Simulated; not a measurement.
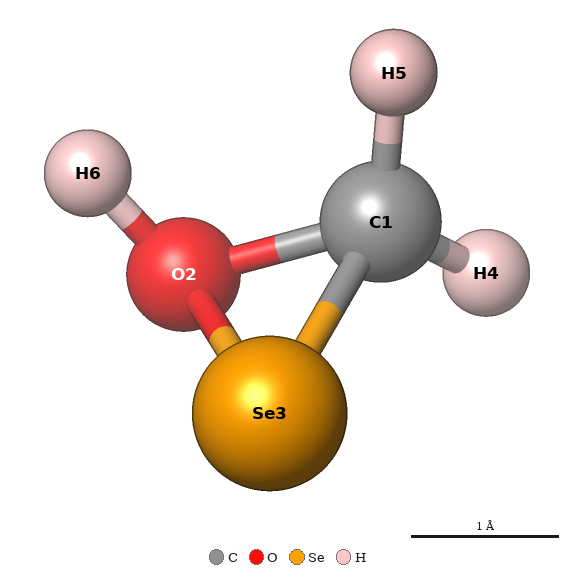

Orthographic view. Distant atoms are faded towards the background colour. The species has charge +1 and is a spin singlet. The geometry was computed by an optimisation with PBE0-D4/def2-TZVP. No frequency run is at hand to confirm it as a minimum.

Write a Z-matrix (Å, degrees) in the order of the atom numbers, with these reference atoms: 2 to 1; 3 to 1, 2; 4 to 1, 2, 3; 5 to 1, 4, 2; 6 to 2, 1, 4.

```
C  
O    1   1.459
Se   1   1.911   2    69.0
H    1   1.084   2   109.8   3   112.2
H    1   1.085   4   118.3   2  -133.1
H    2   0.978   1   112.1   4  -143.3
```

The PBE0-D4/def2-TZVP relaxation behind this (6 atoms in its input) took 8.5 s of wall time on 2 threads of AMD EPYC 9R45. The host was shared with other jobs. The program was a development build.
